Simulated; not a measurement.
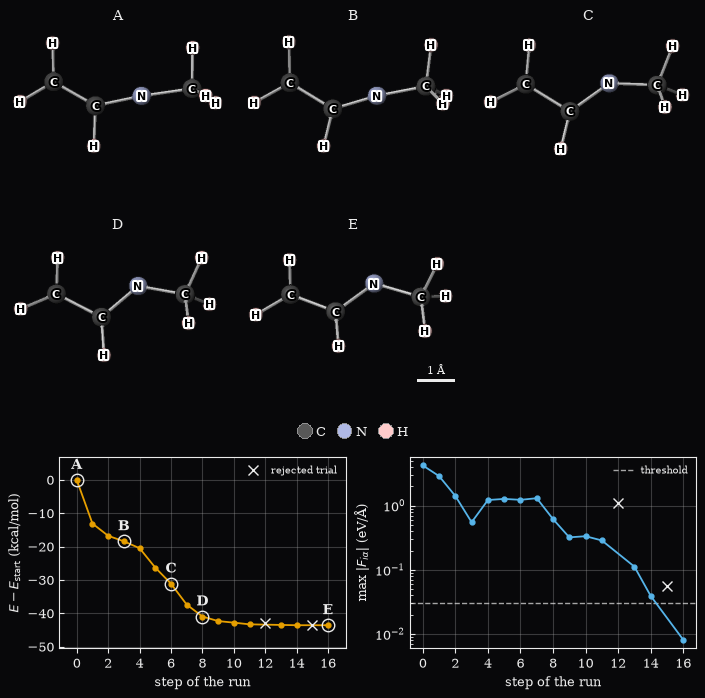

Frames of a relaxation of C3H6N (charge +1), marked on the history of the run. The picture is a ball-and-stick view, seen at a tilt.



The calculation used RKS PBE-D4/def2-SVP.

Input
```yaml
crystal:
  periodic: [false, false, false]
  atoms:
    - {symbol: C, position_ang: [-1.393879, 0.706350, -0.900213]}
    - {symbol: C, position_ang: [1.669541, -0.487579, 1.036372]}
    - {symbol: C, position_ang: [0.522185, -0.677342, 0.389020]}
    - {symbol: N, position_ang: [-0.374906, 0.022765, -0.227452]}
    - {symbol: H, position_ang: [-1.448412, 0.525412, -1.977463]}
    - {symbol: H, position_ang: [-2.362189, 0.724894, -0.392170]}
    - {symbol: H, position_ang: [-0.985415, 1.744474, -0.796388]}
    - {symbol: H, position_ang: [0.140482, -1.713620, 0.298099]}
    - {symbol: H, position_ang: [2.090642, 0.477740, 1.156509]}
    - {symbol: H, position_ang: [2.191279, -1.316721, 1.441234]}
basis:
  gaussian: {orbitals: def2-SVP}
total_charge: 1
hamiltonian: {xc: pbe, dispersion: d4}
relax: {f_tol: 0.03, max_steps: 250}
```

Run as
```bash
dft run in.yaml --threads 2 --pin off --events-out ev --progress --plain --max-ram 4352MiB
```

Describe the path.

Answer. H5 moves most after the best rigid fit: 0.96 Å. By element the largest moves are H 0.96 Å, N 0.66 Å, C 0.23 Å. Among the contacts that change: C2–C3 1.331 → 1.398 Å, C2–H9 1.060 → 1.105 Å, C2–H10 1.060 → 1.105 Å, C3–N4 1.294 → 1.333 Å. Among the angles between lasting bonds that change: C1–N4–C3 176.4° → 120.0°, C2–C3–N4 138.8° → 115.3°, N4–C3–H8 103.2° → 123.1°. Over 14 accepted moves (16 points after the start) the energy falls by 43.5 kcal/mol. Largest force component: 4.2 eV/Å at the start, 0.0082 eV/Å at the end. The line search rejected the trial steps at points 12, 15 of the run, counted from 0. The run took 11 s on 2 threads of AMD EPYC 9R45 96-Core, with other jobs on the host. From step 0 to 3: H8 moves most (0.39 Å), energy −18.4 kcal/mol. From step 3 to 6: N4 moves most (0.49 Å), energy −12.7 kcal/mol. From step 6 to 8: H8 moves most (0.38 Å), energy −9.84 kcal/mol. From step 8 to 16: H8 moves most (0.44 Å), energy −2.61 kcal/mol.
